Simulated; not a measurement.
Band-structure calculation, with input and output: MnSeS

System: MnSeS (3 atoms in the cell).
Method: DFT PBE, scalar-relativistic, plane waves, PAW, spin-polarised.

The structure was made by a generator, so it may or may not be a known phase. Figures and captions count atoms from 1; the log counts them from 0 in places.

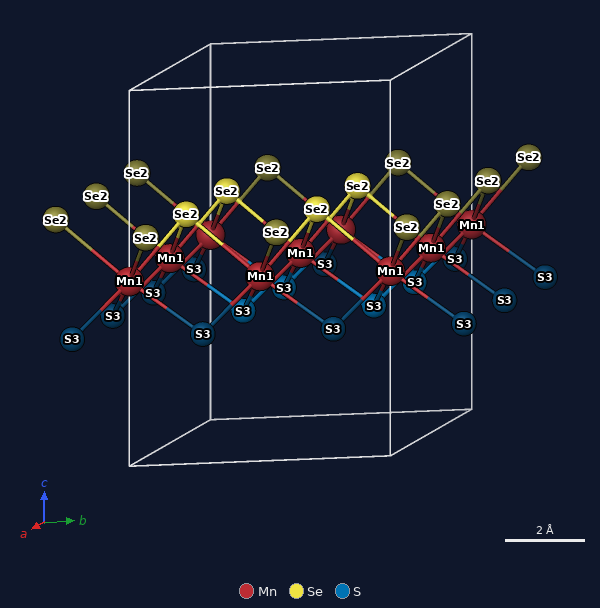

**Figure 1.** The structure as given in the input (ball-and-stick view of the 2 × 2 repeat of the cell, with the vacuum cut short, seen slightly off an axis; neighbours outside the cell are drawn fainter; atoms are numbered from 1 in the order of the input). An atom can appear more than once, as a periodic image. Near neighbours in the periodic cell (some may lie outside the picture): Mn has 3 S at 2.33 Å and 3 Se at 2.47 Å; Se has 3 Mn at 2.47 Å; S has 3 Mn at 2.33 Å.

**The input**
```yaml
crystal:
  lattice:
    - [3.4091673133, 2.958e-07, 0.0]
    - [-1.7045839128, 2.9524253512, 0.0]
    - [0.0, 0.0, 28.98893312]
  atoms:
    - { symbol: Mn, position: [0.0, 0.0, 0.2893919155], spin: 3.0 }
    - { symbol: Se, position: [0.6666666667, 0.3333333333, 0.340999324] }
    - { symbol: S, position: [0.3333333333, 0.6666666667, 0.2461501583] }
  periodic: [true, true, false]
basis:
  ecutwfc: 420
kpoints:
  mp_grid: { grid: [18, 18, 1] }
  band_path:
    path:
      - [0.0, 0.0, 0.0]
      - [0.5, 0.0, 0.0]
      - [0.33333333, 0.33333333, 0.0]
      - [0.0, 0.0, 0.0]
    npoints: 14
hamiltonian:
  xc: pbe
scf:
  occupations: { method: gaussian, width: 0.1 }
  n_extra_bands: 7
output:
  forces: true
  stress: true
  eigenvalues: true
  populations: true
  dos: { projected: true, de: 0.02, nscf_kmesh: { grid: [22, 22, 1] } }
  bader: true
  write_density: true
  write_potential: true
  elf: true
  volumetric_format: npy
magnetization:
  spin_polarized: true
checkpoint:
  read: start.run
  write: ck
  compress: false
  write_wavefunctions: false
  write_every: 100000
```

Hardware: 1 thread of Intel Xeon @ 2.50GHz (Skylake/Cascade Lake), 189 GiB of memory available, shared host.

Launch command:
```bash
dft run input.yaml --threads 1 --pin off --max-ram 2560MiB --backend cpu --events-out ev --progress --plain --runs-dir out
```

**The program's output**
```
Warning: checkpoint.read: spin seed differs: saved d6af9c12aa3a…, current b6d0b6a0de76…; the loaded state replaces the seed-built initial guess (but the starting_ns of a DFT+U solve that opens without the state's occupation matrices), so the run may converge into the producing seed's basin, or, where the symmetry group that follows from this deck's starting moments and starting_ns does not hold the saved magnetisation, lose that magnetisation at its first build. Where atoms have moved since the state was saved, this difference can also decide whether moments are moved with them. A self-consistent run of this deck without the state starts from its starting moments and, under a DFT+U term, its starting_ns
scf.n_extra_bands = 7 over 19 filled bands (N_el = 37.0): the run solves 26 bands
Engine: dft, x86_64-unknown-linux-gnu
Pseudopotentials: kind: paw
Pseudopotential: Mn, paw, valence charge 15, recommended cutoff 420 eV (normal), Mn.paw
Pseudopotential: Se, paw, valence charge 16, recommended cutoff 420 eV (normal), Se.paw
Pseudopotential: S, paw, valence charge 6, recommended cutoff 420 eV (normal), S.paw
Functional definition: PBE
  parameter kappa = 0.804
  parameter beta = 0.06672455060314922
  exchange = pbe_x(kappa = kappa, mu = beta*pi^2/3)
  correlation = pbe_c(beta = beta)
Crystal: 3 atoms, lattice volume = 291.783 Å³
Basis set: ecut = 420 eV, 5701 PW (Γ), exchange–correlation on 48×48×400 points (8 copies of the dense FFT grid, shifted against one another)
Bands: 26, of which v1, the nominal top of the filled ones, is band 19 counted from 1 (18 counted from 0)
Symmetry: 6 space group operations
Space group: P3m1 (ITA 156), of the structure as read, at distance tolerance 6.6e-5 Å
Magnetic group: BNS 156.49 (UNI 1279), of the structure as read, at distance tolerance 6.6e-5 Å
k-points: 37 of 324 (time reversal used)
Non-local potential: Mn, projectors of the file, l = 0: 3, l = 1: 2, l = 2: 3, l = 3: 1
Non-local potential: Se, projectors of the file, l = 0: 2, l = 1: 2, l = 2: 3, l = 3: 1
Non-local potential: S, projectors of the file, l = 0: 2, l = 1: 2, l = 2: 2
PAW form: soft (Blöchl's): semilocal exchange-correlation on the pseudo side does not see the compensation charge
PAW one-centre angular grid: Mn, 590 points (default); XC on 64 Gauss nodes
PAW one-centre angular grid: Se, 590 points (default); XC on 64 Gauss nodes
PAW one-centre angular grid: S, 110 points (default); XC on 64 Gauss nodes
Initial density: read from a saved state, or passed on in memory by an earlier SCF of this step, an earlier step, the calling program or the single point that the run made first
Stability of the state it starts from, as read at its close in the collinear treatment: not read negative (Ritz values of 1 − χ₀K, real part plus size of imaginary part, from 0.50 to 1.0, by its mixing steps under the symmetry group of the SCF that read it); its run was given moments
Starting moments: Σ|m| = 3 μB on 1 of 3 sites; this step starts from the density that it was given
Initial wavefunctions: pseudopotential atomic-orbital guess
Functional: x = pbe(κ = 0.804, μ = 0.2195149727645171), c = pbe(β = 0.06672455060314922)
iter 1 solved again at ethr=2.76e-6 eV; its pass at ethr=3.10e-3 eV (dr2=1.02e-3 eV) is discarded
SCF iter   1: F=—  HF=-10271.544366 eV  |F-HF|=—  |Δ(HF+E_count)|=         —  Δρ=1.20e-6 (↑1.20e-6 ↓1.17e-6)  dr2=6.71e-9  dr2_m=7.90e-10  M=2.891 μB ∫|m|=3.181 μB  β_m=0.30  ethr=2.76e-6  ⟨swp⟩=4.3  Hψ=19766  notcnv=0
eigensolver tolerance schedule: the retry pair's looser diagonalisation over-reported the residual by 152046.29 of it (diagonalisation noise at an unbounded share of the residual, at the tolerance the schedule requests for it); recorded, not acted on — ethr = c·dr2/N_el stays at c = 1.0e-1
preconditioner: auto → LDOS  [metal: Δε(μ)=0.016 eV  Ē_g=9.355 eV  σ=0.100 eV  W_gap=0.09  n_scr=16 (ndim 8)  ℏωp=9.5 eV  f_vac=0.776  D(μ)=1.10/eV (n_scr^D=6)]
spin=Collinear: LDOS preconditioning applied to the charge; magnetization (m = ρ↑ − ρ↓) channel mixes plain (no charge-response kernel on spin).
SCF iter   2: F=—  HF=-10271.544289 eV  |F-HF|=—  |Δ(HF+E_count)|=   7.71e-5  Δρ=4.55e-7 (↑4.55e-7 ↓4.10e-7)  dr2=2.45e-9  dr2_m=5.17e-11  M=2.891 μB ∫|m|=3.181 μB  β_m=0.25  ethr=1.81e-11  ⟨swp⟩=24.3  Hψ=22329  notcnv=0
SCF iter   3: F=-10271.544289 eV  HF=-10271.544289 eV  |F-HF|=2.11e-10  |Δ(HF+E_count)|=  3.64e-11  Δρ=3.09e-7 (↑3.09e-7 ↓2.89e-7)  dr2=7.27e-10  dr2_m=3.31e-11  M=2.891 μB ∫|m|=3.181 μB  ethr=6.63e-12  ⟨swp⟩=7.9  Hψ=11101  notcnv=0
SCF 1 converged in 3 iterations: F = -10271.544289 eV  dr2 = 7.27e-10
  greatest PAW one-centre occupation: 1.000 electrons in one spin orbital (limit 2), on the Mn atom at site 0 (counted from 0), in its partial waves of l = 1
WARN: The output density's exchange-correlation potential varies sharply where the density is thin. Do not read a vacuum level from v_tot or v_xc, or from such a field of the output density. On a cell that repeats whose density bears no net charge and no dipole along the vacuum's axis use v_es (v_loc + v_h of the components); under efield.dipole_correction with no amplitude use v_es + v_field, which holds any external_charges[].barrier, or the levels of the report's work_function block, which leave it out; under a non-zero efield.amplitude the vacuum is tilted and has no level; on a cell that repeats and bears such a dipole with no correction it is tilted too, and efield.dipole_correction with no amplitude gives each side of its ramp a level where efield: is served; in a cell that repeats whose density bears a net charge (total_charge, or a fill off its count) it is curved and has none; of a slab under crystal.periodic whose density bears no net charge use v_es, which has a level on each side, short of where the two are joined; of another it falls or rises all the way out and has none; of a slab beside external_charges read slab_vacuum_level instead, which it has where they leave it neutral. The grid or the basis barely resolves most such structure, and the values can differ between equally converged runs; as a rule a tighter scf.convergence.dr2_threshold does not remove it. Where the density itself ripples (under the LDA too) a higher basis.ecutwfc lessens it. The files hold the spikes' plane waves up to the density's cutoff. Files: v_tot_of_output_density and the like, and their columns of v_z.tsv (output.write_potential); v_xc_of_output_density and the like, and their columns of v_comp_z.tsv (output.write_potential_components). Measured: with its Gaussian average of σ = 0.25 Å subtracted twice, the exchange-correlation potential is over 0.1 eV at 150 of the grid points where the equally averaged density (valence and model cores) is under 1e-3 e/Å³, and 0.504 eV at the most among them, at an averaged density of 6.8e-10 e/Å³. The input density's (outcome.potential() and, of a run that writes arrays, v_tot and v_xc) is over 0.1 eV, so measured, at 3 points of its own thin density, 0.131 eV at the most. See output.write_potential in the manual, Limitations
NSCF: frozen V_eff on 43 k-points
NSCF: frozen V_eff on 52 k-points
SCF converged after 3 iterations
Magnetization: 2.8906 μB (19.9453 up, 17.0547 down)
Absolute magnetization: 3.1777 μB (∫|ρ↑−ρ↓|, with the PAW one-centre terms)
Spin contamination: 0.1116 ħ² per cell (⟨S²⟩ above its minimum at these occupations)
Per-site moments (μB) at R_I (Å): [(2.7287644598167695, 0.9625918925558887), (-0.05304728572287436, 1.0198254262252784), (-0.014270596073624948, 0.9625918925558887)]
Free energy (F): -10271.544289 eV
Harris-Foulkes:  -10271.544289 eV  (|F-HF|=2.11e-10)
Internal energy: -10271.538777 eV  (E = F + TS)
E sigma→0 (E₀):  -10271.541533 eV
Entropy (-TS):   -0.005512 eV (-1.837 meV/atom)
Fermi energy:    -5.318456 eV
--- Per-component energies (eV) ---
  E_band       = -1223.605780
  E_kinetic    = 526.914578
  E_local      = -78061.974943  (includes V_loc(G=0)·N_el)
  E_nonlocal   = -324.865911
  E_hartree    = 38525.057773
  E_xc         = -314.206463
  E_vxc        = -330.018468  (∫ρ·V_xc dr)
  E_paw        = -3811.408609  (= ΣΔE_a)
  E_vpaw       = -83.774931  (= ΣTr[D̂ρ^β])
  E_aug_tail   = -0.000576  (compensation charges beyond the density's cutoff)
  E_ewald      = 33188.945375
  E_smearing   = -0.005512  (= −TS)
  E_closure    = 0.000000  (closes the sum)
  Σ components = -10271.544289   (vs F -10271.544289, Δ=0.00e0)
--- Forces (eV/Å), atoms counted from 1 ---
  atom   1  Mn    -0.00000000     0.00000000    -0.00089335
  atom   2  Se     0.00000000    -0.00000000     0.00039830
  atom   3  S      0.00000000     0.00000000     0.00049740
  max |Σ_I F_I| component: 2.35e-6 eV/Å
--- 2D stress c σ (N/m, compression-positive) ---
       -0.003262       0.000000       0.000000
        0.000000      -0.003262       0.000000
        0.000000       0.000000       0.000000
  P = ½ c Tr σ = -0.0033 N/m
--- Band table (eV; the first three rows and the last of 74) ---
  k-point 0 ↑: bands = ["-86.7743", "-55.5128", "-55.5128", "-55.4636", "-53.0264", "-53.0264", "-52.9930", "-52.9930", "-52.9799", "-19.7555", "-18.2651", "-10.7411", "-9.4860", "-9.4860", "-8.0560", "-8.0560", "-7.4320", "-6.5845", "-5.1854", "-5.1854", "-3.3136", "-3.3136", "-0.8488 (-0.8506°)", "-0.2285", "0.3399", "0.6088"]
  k-point 1 ↑: bands = ["-86.7743", "-55.5133", "-55.5129", "-55.4636", "-53.0264", "-53.0263", "-52.9930", "-52.9930", "-52.9798", "-19.7180", "-18.2472", "-10.7034", "-9.5431", "-9.4687", "-8.0887", "-8.0789", "-7.4288", "-6.5576", "-5.3329", "-5.2131", "-3.5302", "-3.3525", "-0.7816 (-0.7836°)", "-0.1733", "0.4086", "0.8250"]
  k-point 2 ↑: bands = ["-86.7742", "-55.5150", "-55.5134", "-55.4634", "-53.0264", "-53.0261", "-52.9931", "-52.9930", "-52.9797", "-19.6071", "-18.1953", "-10.5928", "-9.6918", "-9.4192", "-8.2022", "-8.1398", "-7.4580", "-6.4935", "-5.6671", "-5.3039", "-4.0236", "-3.4471", "-0.5995 (-0.6018°)", "-0.0180", "0.5826", "1.1012"]
  k-point 36 ↓: bands = ["-83.6510", "-53.0359", "-53.0326", "-53.0112", "-53.0086", "-52.9925", "-52.4638", "-52.4342", "-52.4277", "-17.7694", "-17.6337", "-10.0825", "-9.9185", "-9.8707", "-8.5059", "-7.9244", "-7.7747", "-4.6635", "-4.3564", "-4.1831", "-3.6007", "-3.1612", "1.3323", "2.4870", "2.5003", "3.6710"]
  ° read free of the cell's end (the report's vacuum.weakly_bound_levels)
--- Löwdin populations: 3 sites ---
  site symbol       q [e]    m [muB]
     0     Mn     14.1755     2.9540
     1     Se     16.2767    -0.0743
     2      S      6.3499    -0.0051
  spilling = 0.005348 (of n_electrons = 37.000000)
--- Bader charges: 3 sites ---
  site symbol  charge [e]  shift [e]    m [muB]
     0     Mn      1.1047     0.0013     2.9152
     1     Se     -0.4664     0.0010    -0.0560
     2      S     -0.6383     0.0003     0.0313
  estimated error of the sums over rays = 5.7e-4 e
```

**File bader_charges.tsv**
```
# site	symbol	x_ang	y_ang	z_ang	partial_charge_e	electrons	volume_ang3	relative_density_drop	shared_charge_e	partial_wave_shift_e	spin_moment_mub
# quadrature_error_electrons = 5.7e-4
0	Mn	0.0000	0.0000	8.3892	1.10469	23.89531	9.86	-	1.10469	0.00133	2.91524
1	Se	1.7046	0.9841	9.8852	-0.46639	34.46639	28.84	-	-0.46639	0.00104	-0.05596
2	S	0.0000	1.9683	7.1356	-0.63829	16.63829	26.17	-	-0.63829	0.00029	0.03130
```

**File populations.tsv**
```
# site	symbol	l	j	q_up	q_dn
# orbitals = lowdin
# n_electrons = 37.000000
# spilling = 0.005348
0	Mn	0_3S	-	0.999500	0.999577
0	Mn	0_4S	-	0.290638	0.249984
0	Mn	1_3P	-	2.999422	2.998801
0	Mn	2_3D	-	4.275219	1.362402
1	Se	0_4S	-	0.948188	0.941400
1	Se	1_4P	-	2.153064	2.234211
1	Se	2_3D	-	4.999947	4.999923
2	S	0_3S	-	0.926003	0.918224
2	S	1_3P	-	2.246374	2.259260
```

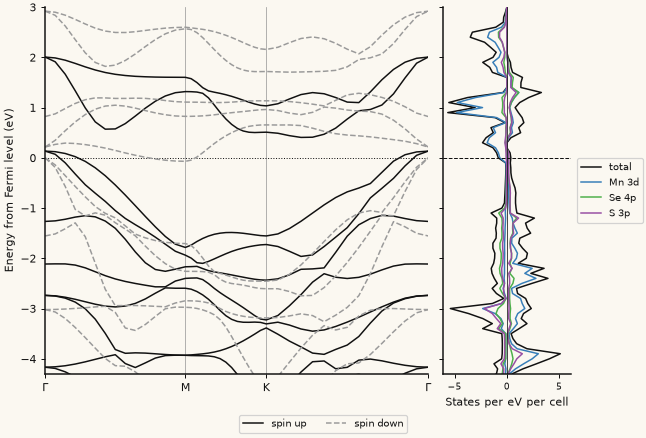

**Figure 2.** Band structure along Γ–M–K–Γ and density of states (projected on Löwdin-orthogonalised atomic shells), with energies from the Fermi level. Bands cross the Fermi level: a metal at this level of theory.

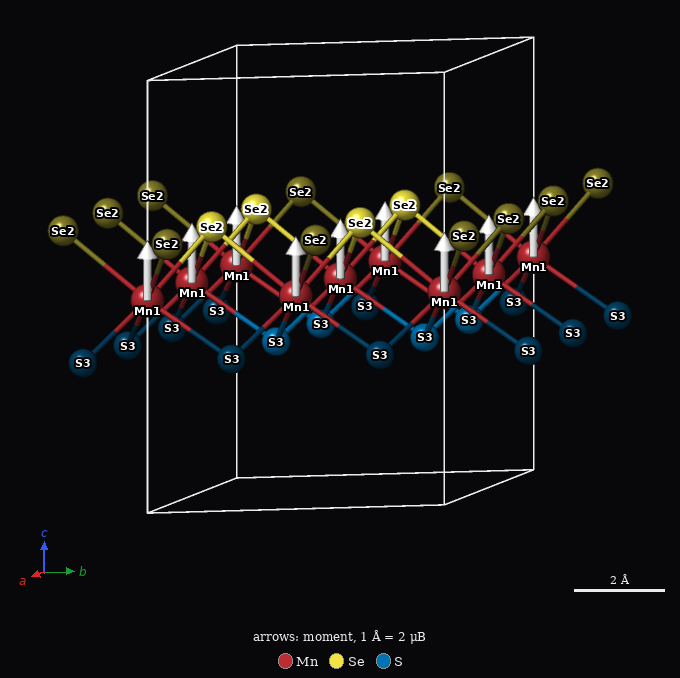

**Figure 3.** Magnetic moments of the sites as white arrows (ball-and-stick view of the 2 × 2 repeat of the cell, with the vacuum cut short, seen slightly off an axis; neighbours outside the cell are drawn fainter; atoms are numbered from 1 in the order of the input); small moments hardly show. The run is collinear, so the axis drawn is arbitrary. Site moments: Mn1 (2.73 μB); Se2 (−0.05 μB). They are counted near the atoms and needn't add up to the moment of the cell.

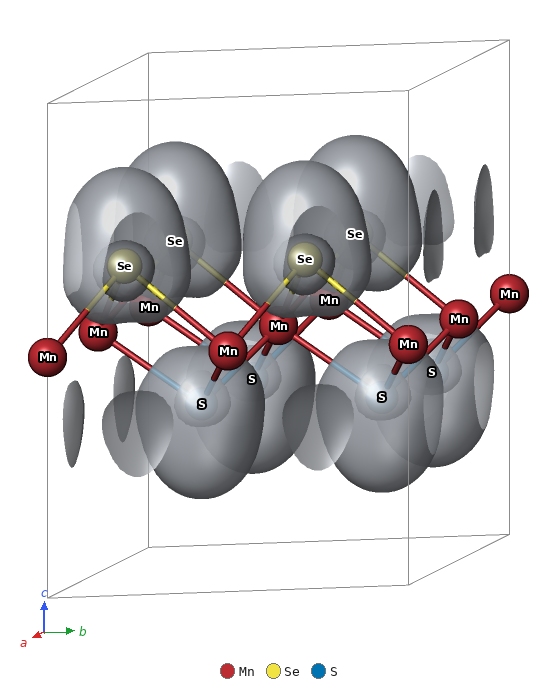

**Figure 4.** Isosurface of the electron localisation function at 0.65 (grey), seen slightly off an axis. Core shells and regions of very low density are left out. Sticks mark near contacts. Along the contacts the grid gives the following. Mn–S (2.33 Å): the ELF is about 0.55 at the midpoint; a polar contact without a shared pair, in a metal. Mn–Se (2.47 Å): the ELF is about 0.60 at the midpoint. In a PAW calculation such maps are meaningful between the atoms, not at the nuclei.

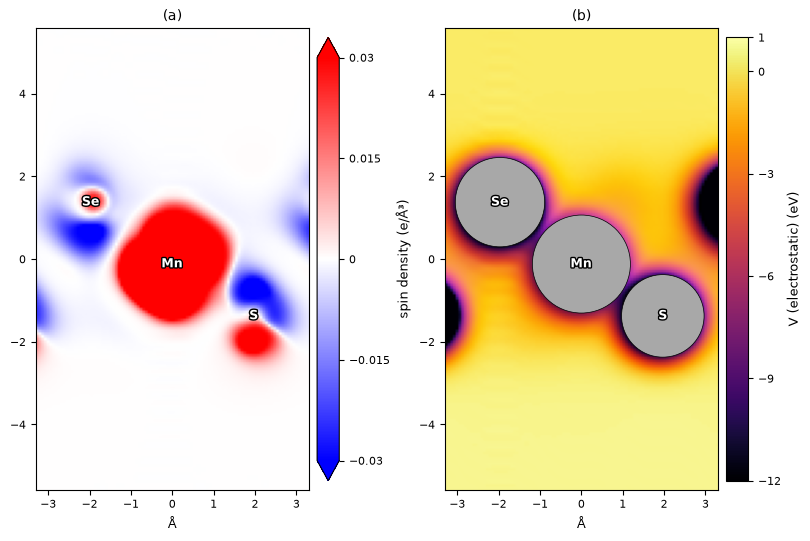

**Figure 5.** (a) magnetisation density (up minus down); (b) electrostatic potential energy of an electron on the (110) plane of the calculation cell, a cut from vacuum to vacuum. Grey discs, where drawn, cover atomic cores. The largest spin moments sit on Mn: +2.7 μB in one cell of 3 atoms. The cell of the calculation (3 atoms) carries 2.9 μB net.

**Summary**

```tsv
quantity	value
outcome	converged
electrons treated	37
free energy	−10271.5443 eV
Fermi energy	−5.318 eV
gap on the k-point mesh	none (metallic)
net moment of the cell	2.89 μB
integrated absolute moment	3.18 μB
largest force (length of the vector)	0.001 eV/Å
wall time	5.3 min
peak memory	0.8 GiB
```

**Remarks**

Warnings of the run: no lower state was ruled out; the exchange-correlation potential is rough where the density is thin.
